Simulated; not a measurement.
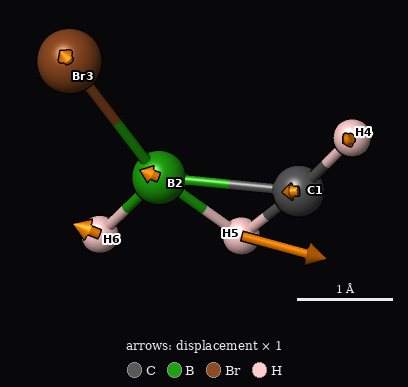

A relaxation of CH$_{3}$BBr (multiplicity 2). The starting structure is drawn; orange arrows show the displacements, at their true length. The two geometries are superimposed by the best rigid fit.

The picture is a ball-and-stick view, seen from a free direction.

The run was meant to prepare an end point of a later path (hydrogen shift) calculation, from a guessed geometry; whether the relaxed structure still is that end point isn't judged here.

All numbers below come from UKS BHLYP/def2-SVP. Settings: collinear spin; force threshold 0.02 eV/Å; at most 50 steps.

Q: What happened in the run?

A: The energy falls by 4.540 eV in 9 accepted moves (10 points after the start). Largest force component: 7.2 eV/Å at the start, 0.004 eV/Å at the end. The line search rejected the trial step at point 7 of the run, counted from 0. The atom that moves furthest after the best rigid fit is H5 (0.96 Å). Largest moves by element: H 0.96 Å, B 0.23 Å, C 0.20 Å, Br 0.19 Å. Near-neighbour distances that change, for instance: B2–H5 1.170 → 2.286 Å, C1–H5 1.021 → 1.087 Å, C1–B2 1.491 → 1.518 Å, B2–H6 1.171 → 1.193 Å. Bonds break: B2–H5 (1.17 → 2.29 Å). Among the angles between lasting bonds that change: B2–C1–H5 51.5° → 121.8°, H4–C1–H5 174.8° → 115.2°. Cost: 21 s on 2 threads of Intel(R) Xeon(R) 6975P-C (Granite Rapids) (shared host), peak memory 0.25 GiB.
